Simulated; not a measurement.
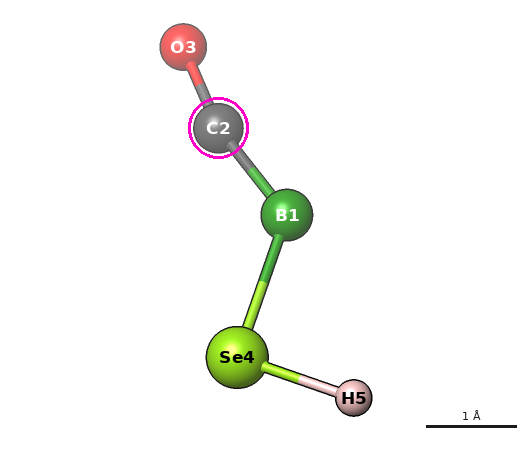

Orthographic view. Distant atoms are faded towards the background colour. The geometry was computed by an optimisation with PBE-D4/def2-SVP. No frequency run is at hand to confirm it as a minimum.

### Name the neighbours of the circled atom.

The circled atom is C2; it is bonded to B1, O3.

### What is the shortest path along bonds from the circled atom to H5?

C2–B1–Se4–H5, 3 bonds; through space the two are 4.02 Å apart.

### Which two atoms are farthest apart in space?

O3 and H5, 5.19 Å.

### Which atom is nearest the viewer?

H5, 1.4 Å in front of the mean position.

Time and hardware: the run behind this (5 atoms in its input) took 21 s on 2 threads of AMD EPYC 7R43. The host was shared, so the time is rough. The program was a development build.
